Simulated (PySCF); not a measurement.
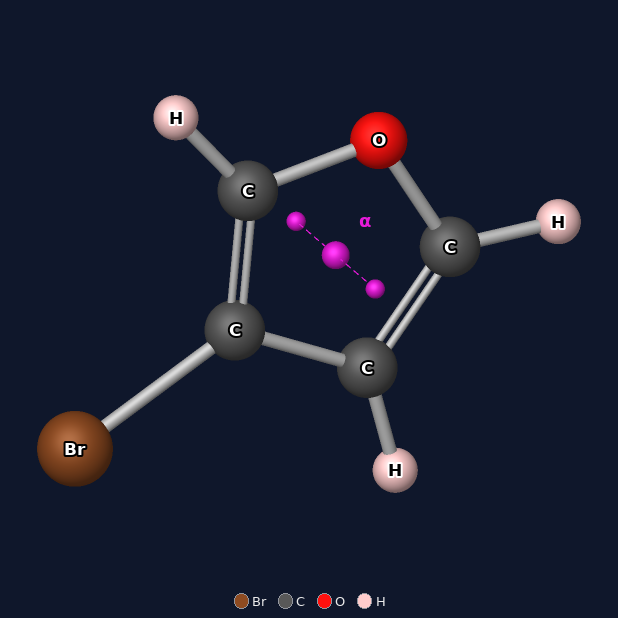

The small points mark where nucleus-independent chemical shifts (NICS) were computed: at the centre of each lettered ring and 1 Å above and below it. The geometry was computed by an optimisation with PBE0-D3(BJ)/def2-SVP. No frequency run is at hand to confirm it as a minimum. Level of theory: GIAO KT3/pcSseg-2 NMR shielding, non-relativistic, gas phase (PySCF 2.14.0).

Give NICS(0), NICS(1) and the out-of-plane component NICS(1)zz for each ring (means of the two sides).

```json
{"ring": "α", "members": "C4O", "NICS(0)": "−12.1", "NICS(1)": "−8.7", "NICS(1)zz": "−25.3"}
```

Values in ppm.

Question: What do the values say about the ring currents?

Answer: Ring α: diatropic, as in an aromatic ring. NICS is one index among several.

The KT3/pcSseg-2 NMR shielding run behind this (9 atoms in its input) took 50 s of wall time on one thread (processor not recorded).
